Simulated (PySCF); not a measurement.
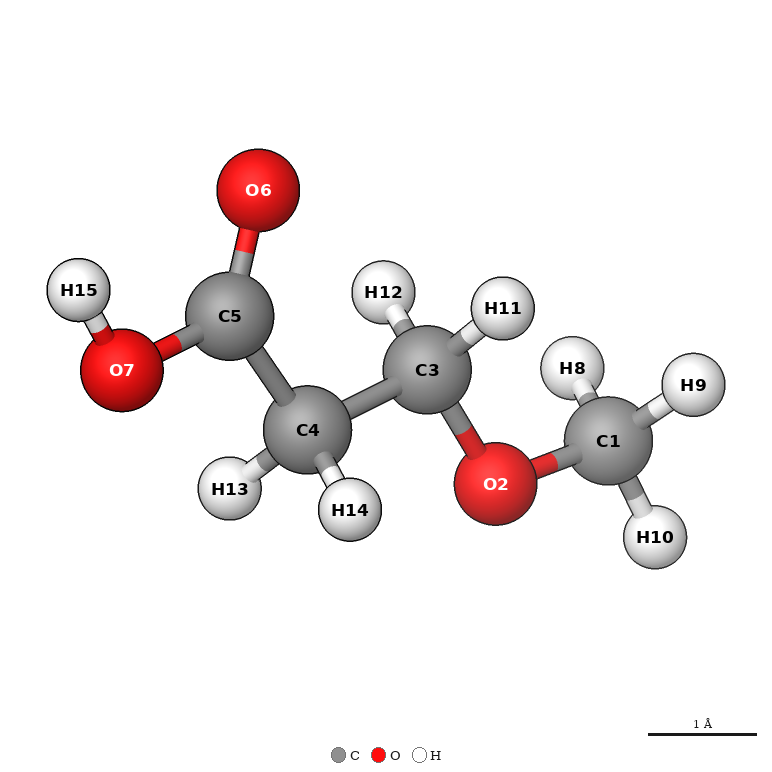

The view is orthographic, and the bar gives the scale. The geometry was computed by an optimisation with PBE0-D3(BJ)/def2-SVP. No frequency run is at hand to confirm it as a minimum.

Reconstruct the coordinates (Å) as seen: x to the right, y up, z towards the viewer, origin at the mean of the atomic positions.

```xyz
15
C4H8O3
C    2.00  -0.52  -1.71
O    0.95  -0.92  -0.89
C    0.31   0.15  -0.25
C   -0.81  -0.42   0.60
C   -1.54   0.65   1.37
O   -1.27   1.82   1.36
O   -2.54   0.14   2.10
H    1.66   0.16  -2.52
H    2.79   0.01  -1.14
H    2.43  -1.42  -2.17
H    1.01   0.72   0.38
H   -0.10   0.87  -0.99
H   -1.54  -0.96  -0.03
H   -0.41  -1.16   1.31
H   -2.95   0.89   2.56
```

Cost: the PBE0-D3(BJ)/def2-SVP geometry optimisation behind this (15 atoms in its input) took 62 s (wall time) on one thread of Arm Neoverse V1, with a peak memory of 0.52 GiB. The host was shared with other jobs.
